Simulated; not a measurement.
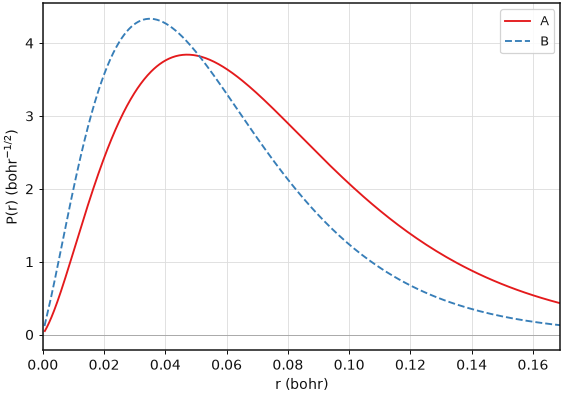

Two nuclei with the same 12 electrons, [Ne] 3s2, were computed: Os⁶⁴⁺; U⁸⁰⁺. Level of theory: Dirac Kohn-Sham, BLYP, spin-unpolarised, spherical densities, point nucleus. Computed with the in-house radial solver.

The plot shows P(r) = r R(r) of the 2p1/2 orbital in both runs (large components where relativistic).

Question: Which curve belongs to which run?

Answer: A is Os⁶⁴⁺ (⟨r⟩ = 0.0603 bohr, eigenvalue −17.65 keV); B is U⁸⁰⁺ (⟨r⟩ = 0.0451 bohr, eigenvalue −28.59 keV). The larger nuclear charge pulls the orbital in.

Two timed runs behind this took 0.06 s of wall time each, on one thread (processor not recorded).
